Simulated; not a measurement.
**PbO2: phonon calculation**

- system: PbO2 (3 atoms in the cell)
- method: DFT PBE+D3(BJ), scalar-relativistic, plane waves, PAW

The structure was made by a generator, so it may or may not be a known phase. The run did not end well.

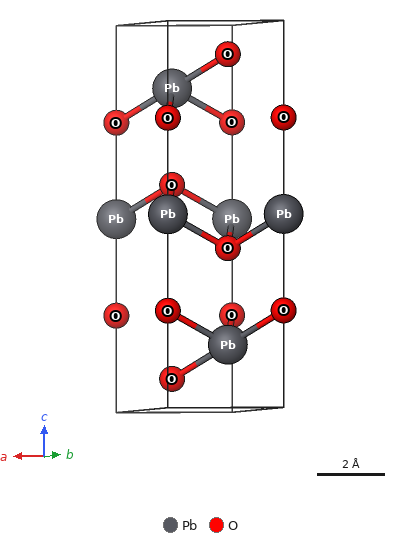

The structure (ball-and-stick view of the cell 3 times as large as that of the calculation, set on its symmetry axes, seen at an oblique angle). Near neighbours in the crystal (not all of them lie inside the picture): Pb has 6 O at 2.24 Å; O has 3 Pb at 2.24 Å.

Input file
```yaml
crystal:
  lattice:
    - [1.7481827566, 1.0093137851, 3.8936354736]
    - [-1.7481827566, 1.0093137851, 3.8936354736]
    - [0.0, -2.0186275703, 3.8936354736]
  atoms:
    - { symbol: Pb, position: [0.5, 0.5, 0.5] }
    - { symbol: O, position: [0.7493251515, 0.7493251515, 0.7493251515] }
    - { symbol: O, position: [0.2506748485, 0.2506748485, 0.2506748485] }
basis:
  ecutwfc: 420
kpoints:
  mp_grid: { grid: [18, 18, 18] }
hamiltonian:
  xc: pbe
  dispersion: d3bj
scf:
  occupations: { method: fermi_dirac, width: 0.15 }
output:
  eigenvalues: true
phonons:
  method: dfpt
  eigenvectors: true
```

Run on 1 thread of Arm Neoverse V2, 24 GiB of memory available, shared host.

Launched with:
```bash
dft run input.yaml --threads 1 --pin off --max-ram 2048MiB --backend cpu --events-out ev --progress --plain --runs-dir out
```

Log
```
Engine: dft, aarch64-unknown-linux-gnu
Pseudopotentials: kind: paw
Pseudopotential: Pb, paw, valence charge 14, recommended cutoff 420 eV (normal), Pb.paw
Pseudopotential: O, paw, valence charge 6, recommended cutoff 420 eV (normal), O.paw
Functional definition: PBE
  parameter kappa = 0.804
  parameter beta = 0.06672455060314922
  exchange = pbe_x(kappa = kappa, mu = beta*pi^2/3)
  correlation = pbe_c(beta = beta)
Crystal: 3 atoms, lattice volume = 41.221 Å³
Basis set: ecut = 420 eV, 793 PW (Γ), exchange–correlation on 60×60×60 points (8 copies of the dense FFT grid, shifted against one another)
Bands: 17, of which v1, the nominal top of the filled ones, is band 13 counted from 1 (12 counted from 0)
Symmetry: 12 space group operations
k-points: 1550 of 5832 (irreducible under 2 space group operations, time reversal used)
Non-local potential: Pb, projectors of the file, l = 0: 2, l = 1: 2, l = 2: 2, l = 3: 2
Non-local potential: O, projectors of the file, l = 0: 2, l = 1: 2, l = 2: 1
PAW form: soft (Blöchl's): semilocal exchange-correlation on the pseudo side does not see the compensation charge
PAW one-centre angular grid: Pb, 590 points (default); XC on 64 Gauss nodes
PAW one-centre angular grid: O, 110 points (default); XC on 64 Gauss nodes
Initial density: superposition of atomic densities (neutral atoms: chi_scale 0, normalization atom), corrected by the library's trained network
Initial wavefunctions: pseudopotential atomic-orbital guess
Functional: x = pbe(κ = 0.804, μ = 0.2195149727645171), c = pbe(β = 0.06672455060314922)
SCF iter   1: F=—  HF=-13039.110227 eV  |F-HF|=—  |Δ(HF+E_count)|=         —  Δρ=3.24e-3  dr2=3.24e-3  ethr=1.77e-3  ⟨swp⟩=5.9  Hψ=142540  notcnv=0
preconditioner: auto → Kerker (q_TF=auto, 2.527 Å⁻¹)  [metal: Δε(μ)=0.057 eV  Ē_g=16.784 eV  σ=0.150 eV  W_gap=0.09  n_scr=14 (ndim 8)  ℏωp=29.5 eV  f_vac=0.060  D(μ)=0.17/eV (n_scr^D=0)]
SCF iter   2: F=—  HF=-13039.109760 eV  |F-HF|=—  |Δ(HF+E_count)|=   4.68e-4  Δρ=1.38e-3  dr2=4.97e-4  ethr=1.24e-5  ⟨swp⟩=2.4  Hψ=58237  notcnv=0
SCF iter   3: F=—  HF=-13039.109929 eV  |F-HF|=—  |Δ(HF+E_count)|=   1.69e-4  Δρ=6.27e-4  dr2=1.32e-4  ethr=1.91e-6  ⟨swp⟩=2.7  Hψ=46516  notcnv=0
SCF iter   4: F=—  HF=-13039.109983 eV  |F-HF|=—  |Δ(HF+E_count)|=   5.47e-5  Δρ=1.56e-4  dr2=1.05e-5  ethr=5.10e-7  ⟨swp⟩=2.0  Hψ=35607  notcnv=0
SCF iter   5: F=—  HF=-13039.109987 eV  |F-HF|=—  |Δ(HF+E_count)|=   3.69e-6  Δρ=4.49e-5  dr2=1.29e-6  ethr=4.02e-8  ⟨swp⟩=2.4  Hψ=41354  notcnv=0
SCF iter   6: F=—  HF=-13039.109987 eV  |F-HF|=—  |Δ(HF+E_count)|=   1.45e-7  Δρ=1.23e-5  dr2=1.30e-7  ethr=4.94e-9  ⟨swp⟩=2.3  Hψ=40404  notcnv=0
SCF iter   7: F=—  HF=-13039.109987 eV  |F-HF|=—  |Δ(HF+E_count)|=   1.29e-7  Δρ=5.72e-6  dr2=1.67e-8  ethr=5.00e-10  ⟨swp⟩=2.7  Hψ=45012  notcnv=0
SCF iter   8: F=—  HF=-13039.109987 eV  |F-HF|=—  |Δ(HF+E_count)|=   4.75e-8  Δρ=1.30e-6  dr2=7.63e-10  ethr=6.41e-11  ⟨swp⟩=2.4  Hψ=46153  notcnv=0
SCF iter   9: F=—  HF=-13039.109987 eV  |F-HF|=—  |Δ(HF+E_count)|=   3.28e-9  Δρ=4.42e-7  dr2=7.54e-11  ethr=2.93e-12  ⟨swp⟩=2.2  Hψ=45207  notcnv=0
SCF iter  10: F=-13039.109987 eV  HF=-13039.109987 eV  |F-HF|=7.28e-12  |Δ(HF+E_count)|=  1.87e-10  Δρ=1.01e-7  dr2=4.28e-12  ethr=1.00e-12  ⟨swp⟩=8.0  Hψ=155039  notcnv=0
SCF 1 converged in 10 iterations: F = -13039.109987 eV  dr2 = 4.28e-12
  greatest PAW one-centre occupation: 0.987 electrons in one spin orbital (limit 2), on the Pb atom at site 0 (counted from 0), in its partial waves of l = 2
```

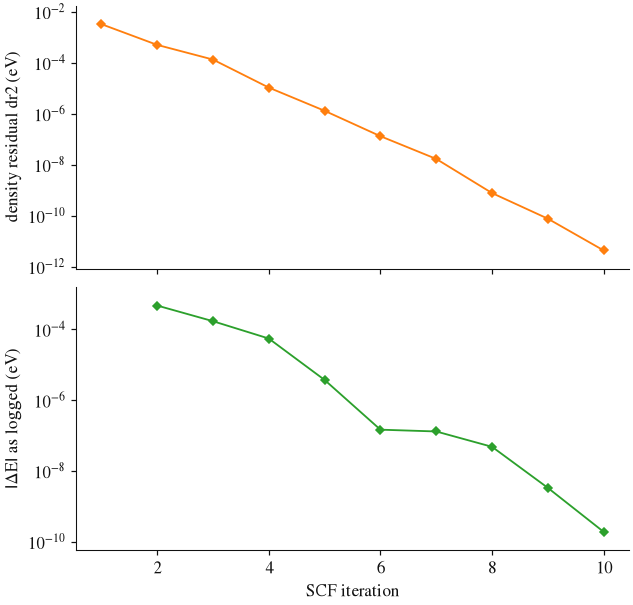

Convergence of the self-consistent field: density residual dr2 and size of the energy change against the SCF iteration. The run ended after 10 iterations.

```
DFPT response loops at Γ: preconditioner auto → Kerker (q_TF=auto, 2.527 Å⁻¹) (partly filled bands, converged f_vac=0.060); β = 1.00, the filter's whole step (`scf.mixing.beta` (0.50) is not read by the response loops under this deck's `scf.mixing.preconditioner`; to damp them name `kerker` or `kerker_dos`, under which they read `scf.mixing.beta`, and type it under 1.00, their step now; both keys bind the ground state too); Broyden in place of MSR1
the response loops of the zone centre start from zero, take more passes and end by a threshold: the memory limit or budget leaves too little room for the subspace of the ground state's own states beside the solves, or none could be made (phonons.method)
```

Outcome

- outcome: stopped at the time limit
- space group (tolerance 0.01 Å): R-3m (166)
- wall time: 9.7 min
- peak memory: 1.3 GiB

Diagnosis

The run was cut off by its time limit, so the output is incomplete. Results for this metal are sensitive to the k-point mesh.
